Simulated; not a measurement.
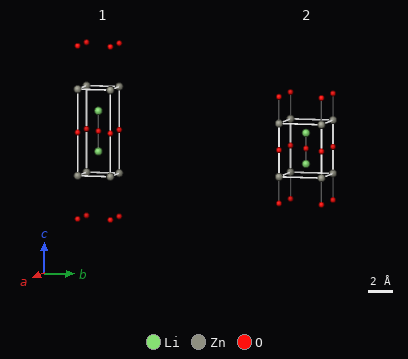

Two geometries of crystalline Li2ZnO2 (a generated structure, set up in P4/mmm) (coarse preliminary run), drawn at one scale. One is the start of a relaxation, the other its converged end. Style: ball-and-stick. Shown: the cell of the calculation, slightly off an axis.

These are results of DFT PBE, scalar-relativistic, plane waves, PAW, not measurements. (plane-wave cutoff 420 eV; k-point mesh 4 × 4 × 4; occupations gaussian; smearing width 0.1 eV; collinear spin; cell and atoms relaxed; force threshold 0.04 eV/Å; at most 70 steps)

Which of the two is the end point?

Structure 1 is the relaxed one. After 21 accepted moves (26 points after the start) the energy has fallen by 760 meV per atom. Largest force component: 8.5 eV/Å at the start, 0.0059 eV/Å at the end. The pressure goes from 22.57 to 0.11 GPa. The line search rejected the trial step at point 9 of the run. At 4 points the geometry stayed and the basis and grid were re-selected for the new cell (energy shift of 71.5 meV per atom at most each time). The largest moves relative to the cell, 0.42 Å, are those of Li atoms. O and Zn stay in place. The drawn cell changes as follows: a = b 3.755 → 2.891 Å (−23.0 %), c 4.578 → 7.431 Å (+62.3 %); the volume changes by −3.8 %. Among the contacts that change: Li–Li 1.920 → 3.947 Å, O–Zn 2.289 → 3.715 Å, Li–O 1.329 → 1.742 Å. Bonds break, among them: O–Zn (2.29 → 3.72 Å). The space group stays P4/mmm (No. 123). The program noted that the starting moments weren't kept. The run may lie on a higher electronic state than the lowest, so the end point isn't shown to be the ground-state structure.

Limits of the set-up: the k-point mesh is coarse for a cell with partly filled bands; layers or molecules are held without a dispersion correction, so their spacing is unreliable.

Cost: the PBE cell relaxation behind this (5 atoms in its input) needed 93 s (wall time) on one thread of Intel Xeon 6975P-C (Granite Rapids), with a peak memory of 0.48 GiB. Command: `dft run input.yaml --threads 1 --pin off --max-ram 2560MiB --backend cpu --events-out ev --progress --plain --runs-dir out`. The host was shared, so the time is rough. The program was a development build.
